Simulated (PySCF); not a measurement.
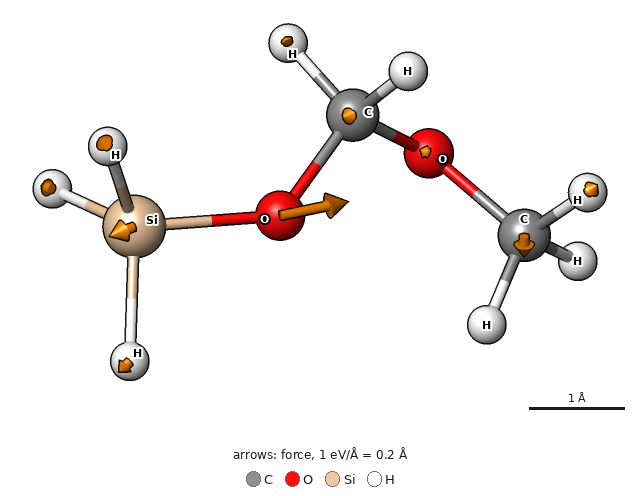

Starting geometry of C₂H₈O₂Si with the computed forces as orange arrows. The picture is a ball-and-stick view, seen at a tilt.

The start comes from GFN2-xTB. Its atoms were then displaced at random by about 0.01 Å.

These are results of PBE0-D3(BJ)/def2-SVP geometry optimisation, gas phase (PySCF), not measurements. 

Question: What follows when this structure is relaxed?

Answer: It isn't relaxed: the largest force vector, on an O atom, is 3.94 eV/Å. The final displacements have little in common with the starting forces (cosine between the two patterns −0.16). An H atom moves most after the best rigid fit: 2.13 Å. Largest moves by element: H 2.13 Å, O 0.84 Å, C 0.65 Å, Si 0.40 Å. Among the contacts that change: O–Si 1.584 → 1.678 Å, H–Si 1.451 → 1.495 Å, C–H 1.081 → 1.106 Å, C–O 1.418 → 1.394 Å. Bond angles that change, for instance: C–O–Si 131.9° → 121.3°, O–Si–H 98.9° → 105.7°, H–Si–H 114.8° → 109.2°. Among other motions, groups turn about C–O by about 80°, O–Si by about 25°. The energy falls by 0.387 eV in 22 geometry steps. Cost: 2.4 min on 1 thread of Intel(R) Xeon(R) Platinum 8259CL CPU @ 2.50GHz, on a shared host.
